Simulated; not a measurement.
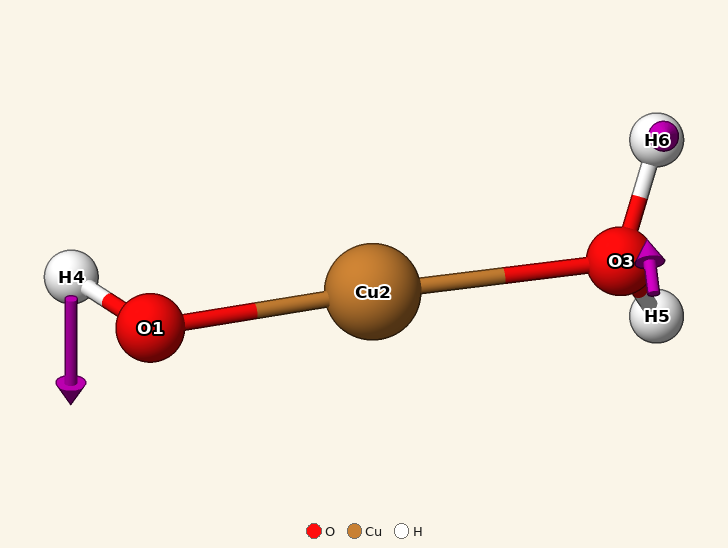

The arrows show one normal mode. The species is neutral and a spin singlet. Harmonic vibrations computed with RKS PBE0-D4/def2-TZVP at a stationary point of the same level.

> Estimate its harmonic wavenumber.

89 cm⁻¹; it is mode 1 of 12 counted from the lowest.

Timing: the PBE0-D4/def2-TZVP vibrational analysis behind this (6 atoms in its input) took 70 s (wall time) on 2 threads of AMD EPYC 7R13. The host was shared, and the program was a development build.
